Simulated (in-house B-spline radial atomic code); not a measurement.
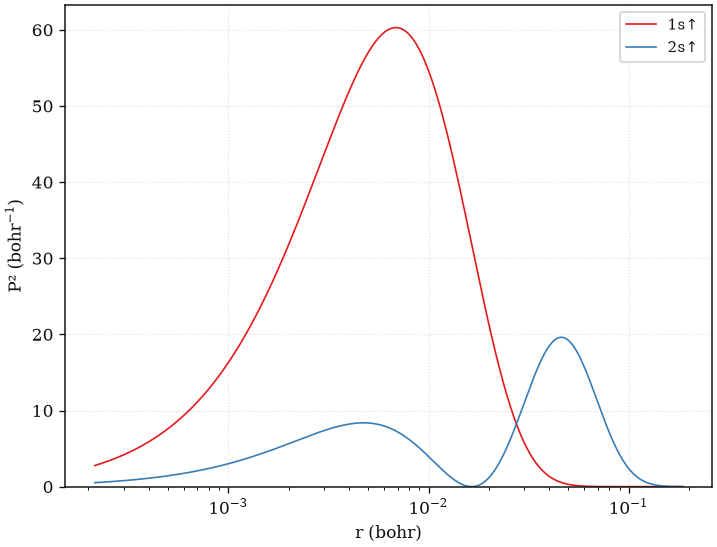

System: Np⁹⁰⁺ (Z = 93, 3 electrons), configuration [He] 2s1 (high spin). The calculation used an in-house B-spline radial code at this level: scalar-relativistic (spin-free one-electron X2C) CAM-B3LYP, spin-polarised, spherical fractional occupations, Fermi nucleus, basis-set limit. Radial functions and radii carry no picture-change correction.

```
Z = 93
electrons = 3.0
configuration = [He] 2s1
hamiltonian = x2c
method = camb3lyp
spin_polarised = True
nucleus = fermi
rms_radius = 5.743554869145866
mass_number = 237
atomic_mass = 237.04817164
speed_of_light = 137.035999084
```

The plot shows the radial probability densities P² of 1s up and 2s up.

Question: Read the plot.

Answer: 1s up: outer maximum at 0.00687 bohr, ⟨r⟩ = 0.0124 bohr, 0 nodes, eigenvalue −132.1 keV; 2s up: outer maximum at 0.0461 bohr, ⟨r⟩ = 0.0531 bohr, 1 node, eigenvalue −33.65 keV.

Time and hardware: the run behind this took 0.2 s on one thread (processor not recorded).
